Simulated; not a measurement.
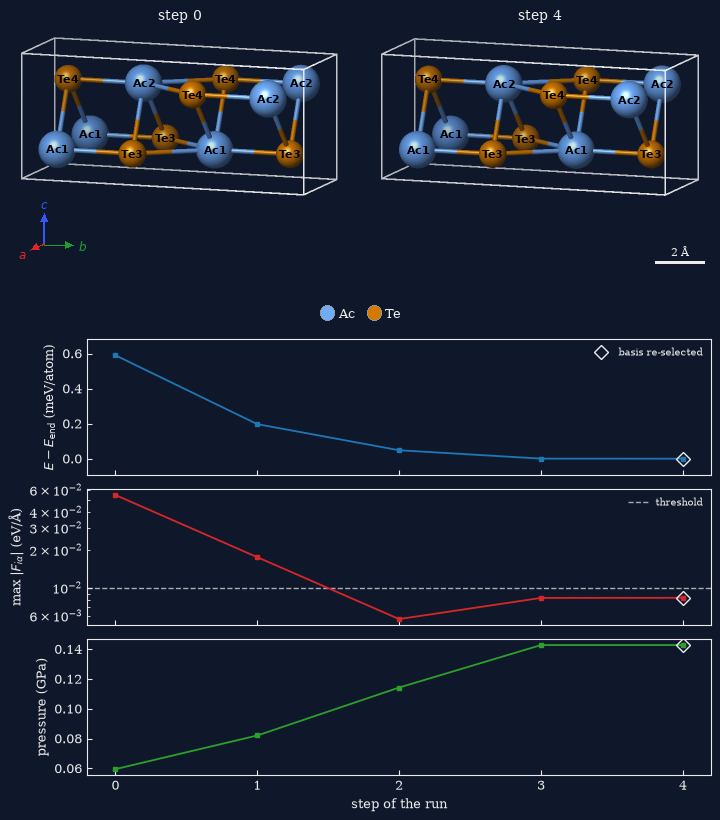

First and last geometry of a relaxation of a crystal of AcTe (built on the CrB type), with the history of the run. The picture is a ball-and-stick view of the conventional cell (2 times the calculation's cell), seen slightly off an axis. Lengths and directions refer to the drawn axes.

Computed with DFT PBEsol, scalar-relativistic, plane waves, PAW. (plane-wave cutoff 600 eV; k-point mesh 8 × 8 × 6; occupations gaussian; smearing width 0.05 eV; no spin polarisation; cell relaxed at fixed volume; force threshold 0.01 eV/Å; at most 40 steps)

**Read the history and describe the run.**

It converged. After 3 accepted moves (4 points after the start) the energy has fallen by 0.6 meV per atom. The largest force component goes from 0.055 to 0.0083 eV/Å. The pressure goes from 0.06 to 0.14 GPa. The SCF was repeated once at an unchanged geometry on a basis and grid sized afresh for the cell, which shifted the energy by less than 0.05 meV per atom at most. The largest moves relative to the cell, 0.015 Å, are those of Ac1 and Ac2. Ac1 goes along +b. Largest moves by element: Ac 0.015 Å, Te 0.012 Å. The drawn cell changes at constant volume: a 4.152 → 4.157 Å (+0.1 %), b 12.428 → 12.501 Å (+0.6 %), c 5.279 → 5.242 Å (−0.7 %). Among the contacts that change: Ac1–Te3 3.564 → 3.601 Å, Ac1–Te4 3.367 → 3.354 Å, Ac1–Te3 (another image) 3.317 → 3.310 Å. The space group stays Cmcm (No. 63).

```tsv
step	E − E(0), meV/atom	largest force component, eV/Å	pressure, GPa	note
0	0.00	0.0547	0.06	
1	-0.39	0.0175	0.08	
2	-0.54	0.0057	0.11	
3	-0.59	0.0083	0.14	
4	-0.59	0.0083	0.14	same geometry, new basis
```

Run time: the PBEsol fixed-volume relaxation behind this (4 atoms in its input) needed 1.7 min on 4 threads (processor not recorded). The program was a development build.
